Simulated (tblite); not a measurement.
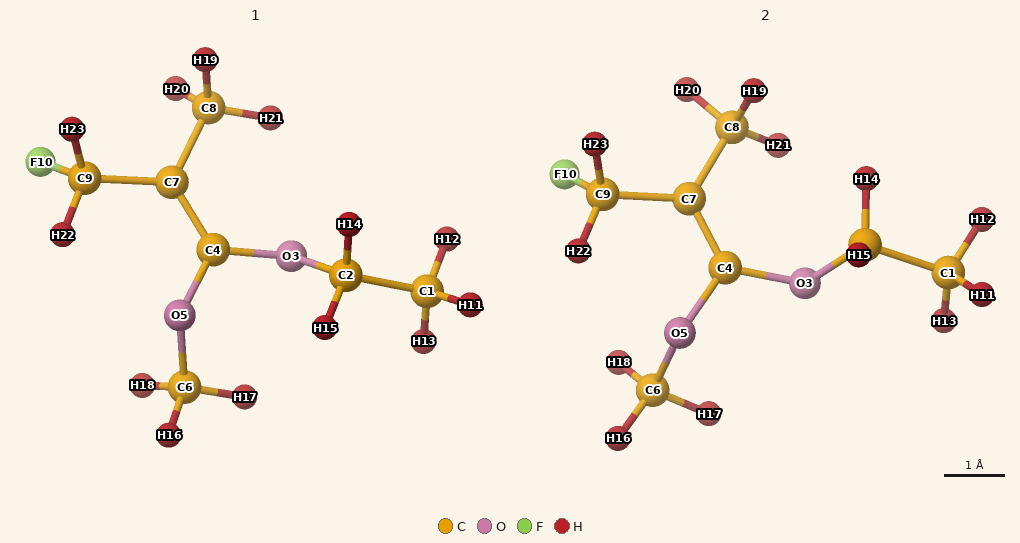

Two geometries of C7H13FO2, drawn at one scale. One is the start of a relaxation, the other its converged end. The picture is a ball-and-stick view, seen at a tilt.

All numbers below come from tblite, GFN2-xTB geometry optimisation, gas phase. 

### Which one is relaxed?

Structure 1 is the relaxed one. The energy falls by 73.1 kJ/mol in 125 geometry steps. H15 moves most after the best rigid fit: 1.37 Å. By element the largest moves are H 1.37 Å, C 0.73 Å, O 0.52 Å, F 0.32 Å. Some distances before and after: C4–O5 1.425 → 1.373 Å, C1–H12 1.118 → 1.087 Å, C2–H15 1.127 → 1.097 Å, C1–C2 1.542 → 1.519 Å. Among the angles between lasting bonds that change: O5–C6–H17 104.2° → 111.7°, C1–C2–H14 104.0° → 110.6°, C2–O3–C4 120.9° → 115.2°. Groups turn about C1–C2 by about 55°, O3–C4 by about 55°, C7–C8 by about 30°.

Run time: the GFN2-xTB geometry optimisation behind this (23 atoms in its input) took 0.91 s of wall time on one thread of Arm Neoverse V2, with a peak memory of 0.18 GiB. The host was shared, so the time is rough.
